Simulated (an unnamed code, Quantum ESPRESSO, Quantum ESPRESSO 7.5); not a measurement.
## Charging Be(0001), 4 layers, one monolayer of N on fcc sites

How does the Fermi level of Be(0001), 4 layers, one monolayer of N on fcc sites move as charge is added against a counter-electrode?

Program: Quantum ESPRESSO 7.5. Level of theory: plane-wave DFT, PBE, GBRV ultrasoft pseudopotentials (geometry by the unnamed code with PAW datasets; geometry under PBE). Results are calculated unless marked as measured.

**1. The structure**

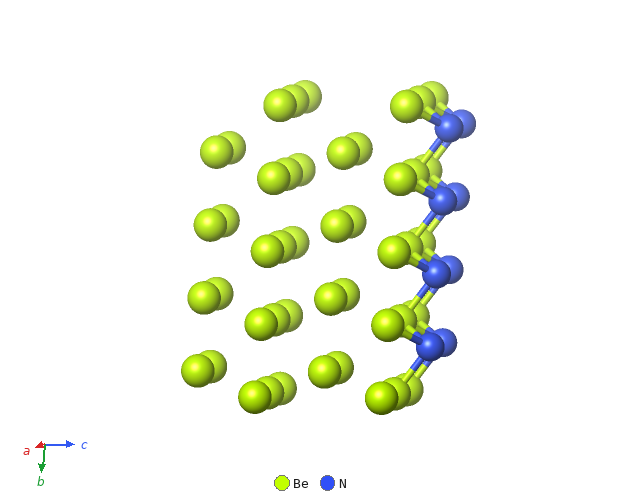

The cell as given, from the side, with the c axis across the page (beryllium green, nitrogen blue). 2×4×1 cells are drawn. Bonds to atoms that aren't drawn are left out. Some periodic images of atoms are drawn too.

The cell holds 5 atoms: 4 Be and 1 N. Its edges and angles: a = 2.290 Å, b = 2.290 Å, c = 23.383 Å, α = 90.0°, β = 90.0°, γ = 60.0°. It derives from Be. Vacuum lies along c.

This run has no spin polarisation although its electron count is odd. A spin-polarised state was not tried and may lie lower.

**2. Geometry from the unnamed code**

A relaxation in the unnamed code fixes the structure of this slab for the runs on it.

Contents of input.yaml:

```yaml
crystal:
  lattice:
    - [2.29, 0.0, 0.0]
    - [1.145, 1.9831981747, 0.0]
    - [0.0, 0.0, 23.382645]
  atoms:
    - { symbol: Be, position: [0.6666666667, 0.6666666667, 0.333580739] }
    - { symbol: Be, position: [0.0, 0.0, 0.4103135039] }
    - { symbol: Be, position: [0.6666666667, 0.6666666667, 0.4870462687] }
    - { symbol: Be, position: [0.0, 0.0, 0.5637790336] }
    - { symbol: "N", position: [0.3333333333, 0.3333333333, 0.6074109123] }
kpoints:
  mp_grid: { grid: [12, 12, 1] }
hamiltonian:
  xc: pbe
scf:
  occupations: { method: fermi_dirac, width: 0.1 }
  convergence: { dr2_threshold: 1.0e-08 }
efield:
  axis: 3
  dipole_correction: true
  ramp_position: 0.97
  ramp_width: 0.04
relax:
  f_tol: 0.01
  constraints: [{ sites: [0, 1] }]
output:
  write_potential: true
  write_density: true
  volumetric_format: npy
```

Started as:

```bash
$ dft run input.yaml --threads 2 --pin off --max-ram 4096MiB --backend cpu --events-out ev --progress --plain --runs-dir out
```

Numbers of over 12 decimals in the logs are rounded to 6 here.

Output:

```text
Engine: dft, aarch64-unknown-linux-gnu
Pseudopotentials: kind: paw
Pseudopotential: Be, paw, valence charge 2, recommended cutoff 420 eV (normal), Be.paw
Pseudopotential: N, paw, valence charge 5, recommended cutoff 420 eV (normal), N.paw
Functional definition: PBE
  parameter kappa = 0.804
  parameter beta = 0.066725
  exchange = pbe_x(kappa = kappa, mu = beta*pi^2/3)
  correlation = pbe_c(beta = beta)
Crystal: 5 atoms, lattice volume = 106.193 Å³
Basis set: ecut = 420 eV, 2071 PW (Γ), exchange–correlation on 32×32×320 points (8 copies of the dense FFT grid, shifted against one another)
Bands: 12, of which v1, the nominal top of the filled ones, is band 7 counted from 1 (6 counted from 0)
Symmetry: 6 space group operations
Space group: P3m1 (ITA 156), of the structure as read, at distance tolerance 4.7e-5 Å
k-points: 19 of 144 (time reversal used)
Non-local potential: Be, projectors of the file, l = 0: 2, l = 1: 2, l = 2: 1
Non-local potential: N, projectors of the file, l = 0: 2, l = 1: 2, l = 2: 1
PAW form: soft (Blöchl's): semilocal exchange-correlation on the pseudo side does not see the compensation charge
PAW one-centre angular grid: Be, 110 points (default); XC on 64 Gauss nodes
PAW one-centre angular grid: N, 110 points (default); XC on 64 Gauss nodes
Initial density: superposition of atomic densities (neutral atoms: chi_scale 0, normalization atom), corrected by the library's trained network
Initial wavefunctions: pseudopotential atomic-orbital guess
Functional: x = pbe(κ = 0.804, μ = 0.219515), c = pbe(β = 0.066725)
SCF iter   1: F=—  HF=-751.940613 eV  |F-HF|=—  |Δ(HF+E_count)|=         —  Δρ=1.04e-2  dr2=9.79e-1  ethr=1.77e-3  p=-0.043 e·Å  D=-7.24e-2 V/Å  ΔV_dip=1.69 eV  dr2_dipole=2.31e-1  V_vac-E_F(+/−)=7.13/5.44 eV  ⟨swp⟩=11.3  Hψ=2580  notcnv=0
efield: sawtooth ramp at fractional position 0.9700 (set: `efield.ramp_position`, or a place that a band, a saddle search or an elastic batch's reference lends), width 0.0400; the density the first Hamiltonian is built on has a dipole p = -0.043 e·Å; the dipole correction subtracts the counter field D = -7.24e-2 V/Å, which shifts the + side's vacuum level by +1.69 eV against the − side's; the planar-averaged density in the ramp window peaks in size at 1.6e-5 e/Å³
preconditioner: auto → LDOS  [insulator: Δε(μ)=0.320 eV  Ē_g=9.941 eV  σ=0.100 eV  W_gap=0.51  n_scr=14 (ndim 8)  ℏωp=13.0 eV  f_vac=0.561  D(μ)=0.87/eV (n_scr^D=8)  ε∞_Penn≈2.7  β→1.0]
SCF iter   2: F=—  HF=-751.917667 eV  |F-HF|=—  |Δ(HF+E_count)|=   2.29e-2  Δρ=6.17e-3  dr2=6.20e-1  ethr=1.77e-3  p=-0.078 e·Å  D=-1.32e-1 V/Å  ΔV_dip=3.09 eV  dr2_dipole=1.41e-1  V_vac-E_F(+/−)=8.20/5.10 eV  ⟨swp⟩=3.1  Hψ=539  notcnv=0  defer=2
SCF iter   3: F=—  HF=-751.893393 eV  |F-HF|=—  |Δ(HF+E_count)|=   2.43e-2  Δρ=1.50e-3  dr2=3.49e-2  ethr=1.77e-3  p=-0.071 e·Å  D=-1.21e-1 V/Å  ΔV_dip=2.84 eV  dr2_dipole=1.14e-2  V_vac-E_F(+/−)=8.15/5.31 eV  ⟨swp⟩=2.2  Hψ=327  notcnv=0  defer=2
SCF iter   4: F=—  HF=-751.893023 eV  |F-HF|=—  |Δ(HF+E_count)|=   3.71e-4  Δρ=4.74e-4  dr2=2.68e-3  ethr=2.68e-4  p=-0.072 e·Å  D=-1.23e-1 V/Å  ΔV_dip=2.89 eV  dr2_dipole=7.86e-4  V_vac-E_F(+/−)=8.19/5.31 eV  ⟨swp⟩=1.3  Hψ=342  notcnv=0  defer=2
SCF iter   5: F=—  HF=-751.892964 eV  |F-HF|=—  |Δ(HF+E_count)|=   5.85e-5  Δρ=6.00e-5  dr2=1.06e-5  ethr=2.06e-5  p=-0.073 e·Å  D=-1.24e-1 V/Å  ΔV_dip=2.91 eV  dr2_dipole=1.84e-6  V_vac-E_F(+/−)=8.21/5.30 eV  ⟨swp⟩=1.4  Hψ=252  notcnv=0  defer=2
SCF iter   6: F=—  HF=-751.892996 eV  |F-HF|=—  |Δ(HF+E_count)|=   3.16e-5  Δρ=2.57e-5  dr2=1.83e-6  ethr=8.14e-8  p=-0.073 e·Å  D=-1.25e-1 V/Å  ΔV_dip=2.92 eV  dr2_dipole=1.32e-10  V_vac-E_F(+/−)=8.21/5.30 eV  ⟨swp⟩=3.7  Hψ=493  notcnv=0  defer=2
SCF iter   7: F=—  HF=-751.892997 eV  |F-HF|=—  |Δ(HF+E_count)|=   1.31e-6  Δρ=9.08e-6  dr2=2.63e-7  ethr=1.41e-8  p=-0.073 e·Å  D=-1.25e-1 V/Å  ΔV_dip=2.91 eV  dr2_dipole=4.04e-8  V_vac-E_F(+/−)=8.21/5.30 eV  ⟨swp⟩=2.2  Hψ=310  notcnv=0  defer=2
SCF iter   8: F=—  HF=-751.892997 eV  |F-HF|=—  |Δ(HF+E_count)|=   1.18e-7  Δρ=2.03e-6  dr2=2.71e-8  ethr=2.02e-9  p=-0.073 e·Å  D=-1.25e-1 V/Å  ΔV_dip=2.91 eV  dr2_dipole=6.67e-9  V_vac-E_F(+/−)=8.21/5.30 eV  ⟨swp⟩=2.2  Hψ=333  notcnv=0  defer=2
SCF iter   9: F=-751.892997 eV  HF=-751.892997 eV  |F-HF|=3.55e-9  |Δ(HF+E_count)|=   1.02e-8  Δρ=7.22e-7  dr2=4.03e-9  ethr=7.69e-11  p=-0.073 e·Å  D=-1.25e-1 V/Å  ΔV_dip=2.91 eV  dr2_dipole=1.08e-9  V_vac-E_F(+/−)=8.21/5.30 eV  ⟨swp⟩=10.0  Hψ=1387  notcnv=0
SCF 1 converged in 9 iterations: F = -751.892997 eV  dr2 = 4.03e-9
  greatest PAW one-centre occupation: 0.853 electrons in one spin orbital (limit 2), on the N atom at site 4 (counted from 0), in its partial waves of l = 0
relax step   1: F+E_penalty+E_count = -751.89299739 eV  Δ(F+E_penalty+E_count) = +0.000e0 eV  max|allowed force component| = 1.001e0 eV/Å  Δτ_max = 0.0000 Å  (9 SCF iters, accepted)
Initial density: handed on by an earlier stage of this run
Initial wavefunctions: those handed on with the density
iter 1 solved again at ethr=2.51e-3 eV; its pass at ethr=3.10e-3 eV (dr2=3.26e-1 eV) is discarded
SCF iter   1: F=—  HF=-752.032264 eV  |F-HF|=—  |Δ(HF+E_count)|=         —  Δρ=1.54e-2  dr2=3.02e-1  ethr=2.51e-3  p=-0.073 e·Å  D=-1.25e-1 V/Å  ΔV_dip=2.91 eV  dr2_dipole=8.70e-3  V_vac-E_F(+/−)=8.11/5.20 eV  ⟨swp⟩=1.0  Hψ=1889  notcnv=0
efield: sawtooth ramp at fractional position 0.9700 (set: `efield.ramp_position`, or a place that a band, a saddle search or an elastic batch's reference lends), width 0.0400; the density the first Hamiltonian is built on has a dipole p = -0.073 e·Å; the dipole correction subtracts the counter field D = -1.25e-1 V/Å, which shifts the + side's vacuum level by +2.91 eV against the − side's; the planar-averaged density in the ramp window peaks in size at 6.9e-7 e/Å³
preconditioner: auto → LDOS  [metal: Δε(μ)=0.222 eV  Ē_g=9.987 eV  σ=0.100 eV  W_gap=0.50  n_scr=14 (ndim 8)  ℏωp=13.0 eV  f_vac=0.551  D(μ)=1.02/eV (n_scr^D=8)  β→1.0]
SCF iter   2: F=—  HF=-752.043752 eV  |F-HF|=—  |Δ(HF+E_count)|=   1.15e-2  Δρ=7.77e-3  dr2=3.06e-1  ethr=2.32e-3  p=-0.082 e·Å  D=-1.40e-1 V/Å  ΔV_dip=3.28 eV  dr2_dipole=6.92e-5  V_vac-E_F(+/−)=8.58/5.30 eV  ⟨swp⟩=2.9  Hψ=557  notcnv=0
SCF iter   3: F=—  HF=-751.993026 eV  |F-HF|=—  |Δ(HF+E_count)|=   5.07e-2  Δρ=1.65e-3  dr2=4.11e-3  ethr=2.32e-3  p=-0.073 e·Å  D=-1.25e-1 V/Å  ΔV_dip=2.92 eV  dr2_dipole=1.51e-6  V_vac-E_F(+/−)=8.19/5.27 eV  ⟨swp⟩=2.3  Hψ=467  notcnv=0  defer=2
[...]
SCF iter   3: F=—  HF=-752.015120 eV  |F-HF|=—  |Δ(HF+E_count)|=   2.10e-2  Δρ=1.15e-3  dr2=3.70e-3  ethr=1.13e-3  p=-0.072 e·Å  D=-1.22e-1 V/Å  ΔV_dip=2.86 eV  dr2_dipole=9.51e-5  V_vac-E_F(+/−)=8.09/5.23 eV  ⟨swp⟩=2.4  Hψ=414  notcnv=0  defer=1
SCF iter   4: F=—  HF=-752.014738 eV  |F-HF|=—  |Δ(HF+E_count)|=   3.83e-4  Δρ=2.58e-4  dr2=1.07e-4  ethr=2.85e-5  p=-0.072 e·Å  D=-1.22e-1 V/Å  ΔV_dip=2.86 eV  dr2_dipole=1.50e-5  V_vac-E_F(+/−)=8.09/5.23 eV  ⟨swp⟩=2.4  Hψ=387  notcnv=0  defer=1
SCF iter   5: F=—  HF=-752.014747 eV  |F-HF|=—  |Δ(HF+E_count)|=   9.53e-6  Δρ=6.75e-5  dr2=1.15e-5  ethr=8.26e-7  p=-0.072 e·Å  D=-1.23e-1 V/Å  ΔV_dip=2.87 eV  dr2_dipole=1.59e-6  V_vac-E_F(+/−)=8.09/5.23 eV  ⟨swp⟩=2.6  Hψ=375  notcnv=0  defer=1
SCF iter   6: F=—  HF=-752.014738 eV  |F-HF|=—  |Δ(HF+E_count)|=   9.68e-6  Δρ=1.54e-5  dr2=6.66e-7  ethr=8.81e-8  p=-0.072 e·Å  D=-1.22e-1 V/Å  ΔV_dip=2.86 eV  dr2_dipole=1.15e-10  V_vac-E_F(+/−)=8.09/5.23 eV  ⟨swp⟩=2.4  Hψ=347  notcnv=0  defer=1
SCF iter   7: F=—  HF=-752.014739 eV  |F-HF|=—  |Δ(HF+E_count)|=   1.00e-6  Δρ=2.93e-6  dr2=2.37e-8  ethr=5.12e-9  p=-0.072 e·Å  D=-1.22e-1 V/Å  ΔV_dip=2.86 eV  dr2_dipole=8.41e-9  V_vac-E_F(+/−)=8.09/5.23 eV  ⟨swp⟩=2.4  Hψ=363  notcnv=0  defer=1
SCF iter   8: F=-752.014739 eV  HF=-752.014739 eV  |F-HF|=4.37e-9  |Δ(HF+E_count)|=   3.62e-8  Δρ=6.11e-7  dr2=7.85e-10  ethr=7.69e-11  p=-0.072 e·Å  D=-1.22e-1 V/Å  ΔV_dip=2.86 eV  dr2_dipole=2.78e-10  V_vac-E_F(+/−)=8.09/5.23 eV  ⟨swp⟩=10.3  Hψ=1446  notcnv=0
SCF 3 converged in 8 iterations: F = -752.014739 eV  dr2 = 7.85e-10
relax step   3: F+E_penalty+E_count = -752.01473869 eV  Δ(F+E_penalty+E_count) = -2.215e-2 eV  max|allowed force component| = 1.102e-1 eV/Å  Δτ_max = 0.1145 Å  (8 SCF iters, accepted)
[...]
relax step   4: F+E_penalty+E_count = -752.01539669 eV  Δ(F+E_penalty+E_count) = -6.580e-4 eV  max|allowed force component| = 1.972e-2 eV/Å  Δτ_max = 0.0134 Å  (7 SCF iters, accepted)
SCF iter   1: F=—  HF=-752.015506 eV  |F-HF|=—  |Δ(HF+E_count)|=         —  Δρ=3.44e-4  dr2=7.04e-4  ethr=9.49e-5  p=-0.071 e·Å  D=-1.22e-1 V/Å  ΔV_dip=2.84 eV  dr2_dipole=2.14e-4  V_vac-E_F(+/−)=8.06/5.22 eV  ⟨swp⟩=1.5  Hψ=581  notcnv=0  defer=1
efield: sawtooth ramp at fractional position 0.9700 (set: `efield.ramp_position`, or a place that a band, a saddle search or an elastic batch's reference lends), width 0.0400; the density the first Hamiltonian is built on has a dipole p = -0.071 e·Å; the dipole correction subtracts the counter field D = -1.22e-1 V/Å, which shifts the + side's vacuum level by +2.84 eV against the − side's; the planar-averaged density in the ramp window peaks in size at 7.3e-7 e/Å³
preconditioner: auto → LDOS  [metal: Δε(μ)=0.093 eV  Ē_g=9.907 eV  σ=0.100 eV  W_gap=0.22  n_scr=14 (ndim 8)  ℏωp=13.0 eV  f_vac=0.548  D(μ)=1.08/eV (n_scr^D=10)  β→1.0]
SCF iter   2: F=—  HF=-752.015473 eV  |F-HF|=—  |Δ(HF+E_count)|=   3.31e-5  Δρ=1.99e-4  dr2=1.71e-4  ethr=5.41e-6  p=-0.071 e·Å  D=-1.21e-1 V/Å  ΔV_dip=2.84 eV  dr2_dipole=3.67e-8  V_vac-E_F(+/−)=8.06/5.22 eV  ⟨swp⟩=2.4  Hψ=464  notcnv=0  defer=1
SCF iter   3: F=—  HF=-752.015454 eV  |F-HF|=—  |Δ(HF+E_count)|=   1.89e-5  Δρ=5.07e-5  dr2=1.19e-5  ethr=1.32e-6  p=-0.071 e·Å  D=-1.22e-1 V/Å  ΔV_dip=2.84 eV  dr2_dipole=5.33e-7  V_vac-E_F(+/−)=8.07/5.22 eV  ⟨swp⟩=2.2  Hψ=309  notcnv=0  defer=1
SCF iter   4: F=—  HF=-752.015420 eV  |F-HF|=—  |Δ(HF+E_count)|=   3.41e-5  Δρ=9.83e-6  dr2=1.93e-7  ethr=9.17e-8  p=-0.071 e·Å  D=-1.22e-1 V/Å  ΔV_dip=2.84 eV  dr2_dipole=9.63e-9  V_vac-E_F(+/−)=8.07/5.22 eV  ⟨swp⟩=2.3  Hψ=326  notcnv=0  defer=1
SCF iter   5: F=—  HF=-752.015420 eV  |F-HF|=—  |Δ(HF+E_count)|=   5.28e-7  Δρ=2.45e-6  dr2=1.00e-8  ethr=1.48e-9  p=-0.071 e·Å  D=-1.22e-1 V/Å  ΔV_dip=2.84 eV  dr2_dipole=2.66e-9  V_vac-E_F(+/−)=8.07/5.22 eV  ⟨swp⟩=2.4  Hψ=366  notcnv=0  defer=1
SCF iter   6: F=-752.015420 eV  HF=-752.015420 eV  |F-HF|=3.75e-9  |Δ(HF+E_count)|=   6.50e-8  Δρ=3.23e-7  dr2=1.35e-10  ethr=7.69e-11  p=-0.071 e·Å  D=-1.22e-1 V/Å  ΔV_dip=2.84 eV  dr2_dipole=1.86e-11  V_vac-E_F(+/−)=8.07/5.22 eV  ⟨swp⟩=10.0  Hψ=1409  notcnv=0
SCF 5 converged in 6 iterations: F = -752.015420 eV  dr2 = 1.35e-10
relax step   5: F+E_penalty+E_count = -752.01542035 eV  Δ(F+E_penalty+E_count) = -2.366e-5 eV  max|allowed force component| = 1.867e-3 eV/Å  Δτ_max = 0.0029 Å  (6 SCF iters, accepted)
NSCF: frozen V_eff on 19 k-points
the band table was solved once a step of the walk had ended and its energy, with any forces and stress, was formed, with the checks that follow a solve (2271 applications of the Hamiltonian). They found nothing against the state; the energy, forces and stress were not computed again (output.eigenvalues in the input reference)
WARN: The output density's exchange-correlation potential varies sharply where the density is thin. Do not read a vacuum level from v_tot or v_xc, or from such a field of the output density. On a cell that repeats whose density bears no net charge and no dipole along the vacuum's axis use v_es (v_loc + v_h of the components); under efield.dipole_correction with no amplitude use v_es + v_field, which holds any externa [...]
SCF converged after 6 iterations
Free energy (F): -752.015420 eV
Harris-Foulkes:  -752.015420 eV  (|F-HF|=3.75e-9)
Internal energy: -751.979551 eV  (E = F + TS)
E sigma→0 (E₀):  -751.997486 eV
Entropy (-TS):   -0.035870 eV (-7.174 meV/atom)
Fermi energy:    -1.462787 eV
Dipole field:    D = -0.121560 V/Å  (p = -0.071339 e·Å, saw-weighted, corrected)
Work function:   Φ+ = 8.0652 eV   Φ− = 5.2228 eV
Levels:          The Fermi level and band energies are counted from a zero that moves with the ramp; work functions are not
--- Per-component energies (eV) ---
  E_band       = -88.603949
  E_kinetic    = 206.308215
  E_local      = -5475.034603  (includes V_loc(G=0)·N_el)
  E_nonlocal   = 65.549271
  E_hartree    = 2646.573648
  E_xc         = -136.614770
  E_vxc        = -156.109601  (∫ρ·V_xc dr)
  E_paw        = -364.298412  (= ΣΔE_a)
  E_vpaw       = -23.417131  (= ΣTr[D̂ρ^β])
  E_aug_tail   = 0.000083  (compensation charges beyond the density's cutoff)
  E_efield     = 0.004336  (sawtooth field / dipole correction)
  E_vefield    = 0.952600  (∫n·V_field dr)
  E_ewald      = 2305.532681
  E_smearing   = -0.035870  (= −TS)
  E_closure    = -0.000000  (closes the sum)
  Σ components = -752.015420   (vs F -752.015420, Δ=0.00e0)
--- Forces (eV/Å), atoms counted from 1 ---
  atom   1  Be    -0.00000000    -0.00000000    -0.04507701
  atom   2  Be     0.00000000     0.00000000     0.04583331
  atom   3  Be    -0.00000000    -0.00000000    -0.00186722
  atom   4  Be     0.00000000    -0.00000000     0.00079446
  atom   5  N     -0.00000000    -0.00000000     0.00031509
  max |Σ_I F_I| component: 1.37e-6 eV/Å
--- Band table (eV; the first three rows and the last of 19) ---
  k-point 0: bands = [... 3 lower, -7.9234, -4.9720, -3.7723, 1.5700, 1.5700, 2.0038, 3.4963, 4.8939, ... 1 higher]
  k-point 1: bands = [... 3 lower, -7.7220, -4.8114, -3.5462, 0.9108, 1.3750, 2.1374, 3.7318, 5.1353, ... 1 higher]
  k-point 2: bands = [... 3 lower, -7.1295, -4.3487, -2.8752, -0.7973, 0.8747, 2.4977, 4.4361, 5.8410, ... 1 higher]
  k-point 18: bands = [... 3 lower, -3.0266, -2.2581, -1.8726, -1.8254, -0.6837, -0.1080, 1.5625, 3.1137, ... 1 higher]
--- Relaxed structure (5 steps of the walk, 5 accepted, 0 SCFs on fresh bases) ---
  F+E_penalty+E_count = -752.01542035 eV   max|allowed force component| = 1.867e-3 eV/Å
  atoms:
    - { symbol: Be, position: [0.666667, 0.666667, 0.333580739] }
    - { symbol: Be, position: [-1.850371707762447e-17, -1.850371707762447e-17, 0.4103135039] }
    - { symbol: Be, position: [0.666667, 0.666667, 0.486677] }
    - { symbol: Be, position: [-1.850371707762447e-17, -1.850371707762447e-17, 0.572639] }
    - { symbol: N, position: [0.333333, 0.333333, 0.619134] }
```

Run time: 6.8 s. Hardware: 2 threads of Arm Neoverse V2, shared host; peak memory 0.31 GiB.

Relaxation path:

| step | energy less that of the first step (eV) | largest force component (eV/Å) |
| --- | --- | --- |
| 1 | 0.0000 | 1.0015 |
| 2 | -0.0996 | 0.5315 |
| 3 | -0.1217 | 0.1102 |
| 4 | -0.1224 | 0.0197 |
| 5 | -0.1224 | 0.0019 |

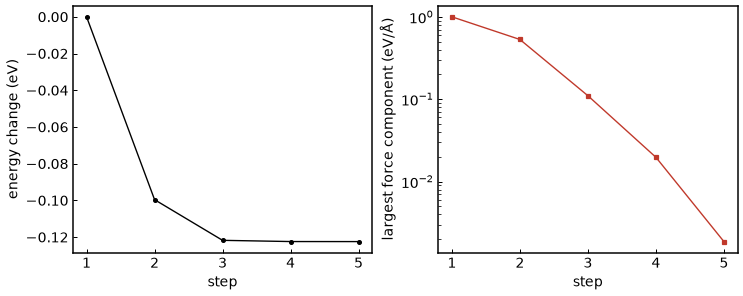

Energy and largest force along the relaxation.

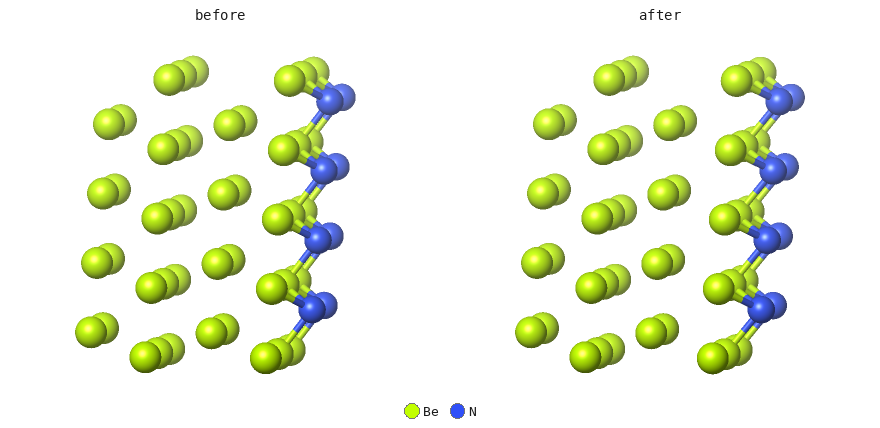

Before and after, at one scale. Bonds to atoms that aren't drawn are left out.

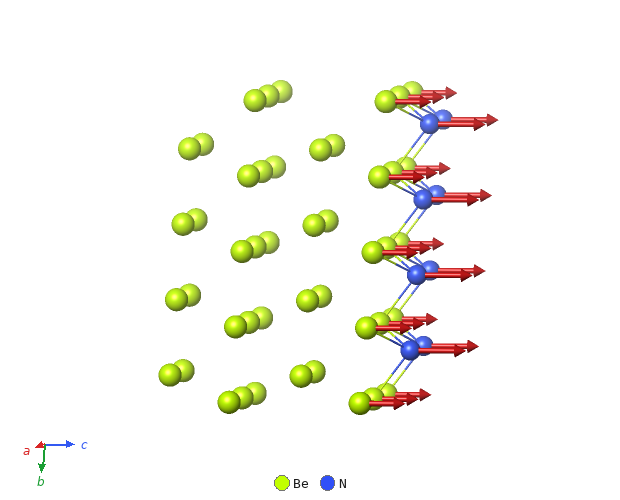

Displacements in the relaxation, exaggerated; the longest in the cell stands for 0.27 Å. Bonds to atoms that aren't drawn are left out. 2×4×1 cells are drawn. Some periodic images of atoms are drawn too.

The atoms that moved most (Å):

| atom | dx | dy | dz | length |
| --- | --- | --- | --- | --- |
| N5 | 0.000 | 0.000 | 0.274 | 0.274 |
| Be4 | 0.000 | 0.000 | 0.207 | 0.207 |
| Be3 | 0.000 | 0.000 | -0.009 | 0.009 |

The relaxed structure:

```xyz
5
Lattice="2.2900 0.0000 0.0000 1.1450 1.9832 0.0000 0.0000 0.0000 23.3826" Properties=species:S:1:pos:R:3
Be    2.2900    1.3221    7.8000
Be    0.0000    0.0000    9.5942
Be    2.2900    1.3221   11.3798
Be    0.0000    0.0000   13.3898
N     1.1450    0.6611   14.4770
```

The relaxation lowers the energy by 24 meV an atom. Held were the atoms numbered 1 and 2; the forces quoted are those on the free ones.

This step gave:

| Property | Result |
| --- | --- |
| free energy | -752.0154 eV |
| energy at zero smearing | -751.9975 eV |
| smearing term TS | 0.03587 eV |
| Fermi energy | -1.463 eV |
| symmetry operations | 6 |
| work function of the upper face | 8.065 eV |
| work function of the lower face | 5.223 eV |
| dipole along the normal | -0.07134 e·Å |

[end of part 1 of 5]

[Logs are printed without paths, hosts, clocks, repeated set-up lines and the standing remarks that a program may print on its own settings, such as how far it seeks lower states.]

[Hosts, paths, dates, database ids (printed as entryN), source tags and the programs' standing remarks are cut or masked in the printed files.]

[Maps of the electrostatic potential energy from the unnamed code leave out the sawtooth potential of an applied field or a dipole correction, so their vacuum need not be flat; planar profiles and work functions include it.]
